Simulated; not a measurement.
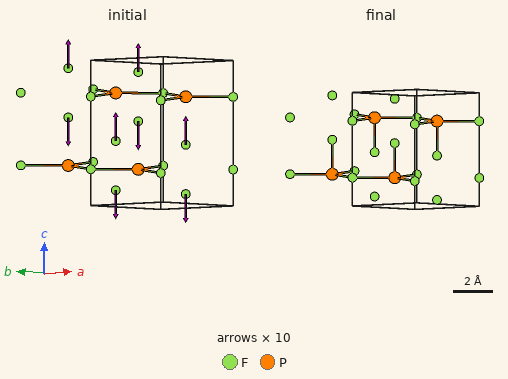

The structure of crystalline PF$_{3}$ (a generated structure, set up in P6_3/mmc) before (left) and after (right) a relaxation, at one scale. The purple arrows give the displacements (the part carried along by the change of the cell is left out), 10 times their true length.

The picture is a ball-and-stick view of the cell of the calculation, reduced to other axes, repeated 1 × 2 × 1 with one cell outlined, seen from a free direction. Lengths and directions refer to the drawn axes.

The start is a swapped structure.

All numbers below come from DFT, PAW plane waves, r2SCAN.

Input file:
```yaml
crystal:
  lattice:
    - [2.122912, 3.676986, 0.0]
    - [-2.122912, 3.676986, 0.0]
    - [0.0, 0.0, 7.535496]
  atoms:
    - { symbol: F, position: [0.0, 0.0, 0.25] }
    - { symbol: F, position: [0.0, 0.0, 0.75] }
    - { symbol: F, position: [0.3333, 0.3334, 0.58062] }
    - { symbol: F, position: [0.6666, 0.6667, 0.08062] }
    - { symbol: F, position: [0.3333, 0.3334, 0.91938] }
    - { symbol: F, position: [0.6667, 0.6667, 0.41938] }
    - { symbol: P, position: [0.3333, 0.3334, 0.25] }
    - { symbol: P, position: [0.6666, 0.6667, 0.75] }
  symmetry: { tolerance: 0.0003 }
kpoints:
  mp_grid: { grid: [6, 6, 4], shift: [0, 0, 0] }
magnetization:
  spin_polarized: false
scf:
  occupations: { method: fermi_dirac }
  lower_state_search: "off"
hamiltonian:
  pseudopotentials: { kind: paw }
  xc: r2scan
basis:
  ecutwfc: 500
  fft_grid_basis: typed
relax:
  max_steps: 40
  cell: { p_target: 20.0 }
  f_tol: 0.03
output:
  forces: true
  stress: true
  eigenvalues: true
  bader: true
  populations: true
  elf: true
  write_potential: true
  volumetric_format: npy
  dos:
    e_range: [-12, 8]
    de: 0.05
    projected: { site_lists: { F: [F], P: [P] } }
  write_density: true
checkpoint:
  read: saved_state
```

Run as
```bash
dft run input.yaml --threads 2 --pin off --max-ram 2560MiB --backend cpu --events-out ev --progress --plain --runs-dir out
```

Question: Summarise the run.

Answer: The energy falls by 644 meV per atom in 8 accepted moves (9 points after the start). With the target pressure of 20 GPa, the enthalpy E + pV changes by −1340 meV per atom. The largest force component goes from 0.79 to 0.0047 eV/Å. The pressure goes from −25.39 to 19.99 GPa. At 1 point the geometry stayed and the basis and grid were re-selected for the new cell (energy shift of 5.5 meV per atom at most each time). The largest moves relative to the cell, 0.15 Å, are those of F3, F4, F5 and F6. F4 goes along −c. P stays in place. The drawn cell changes as follows: a = b 4.246 → 3.786 Å (−10.8 %), c 7.535 → 5.883 Å (−21.9 %); the volume changes by −37.9 %. Some distances before and after: F3–P7 2.491 → 1.794 Å, F1–P7 2.451 → 2.186 Å. New near contacts form: F3–P7 (2.49 → 1.79 Å), F4–P8 (2.49 → 1.79 Å), F5–P7 (2.49 → 1.79 Å), F6–P8 (2.49 → 1.79 Å). The space group stays P6_3/mmc (No. 194).

Run time: the run behind this (8 atoms in its input) took 1.7 min of wall time on 2 threads of Arm Neoverse V1, with a peak memory of 0.71 GiB. The host was shared, and the program was a development build.
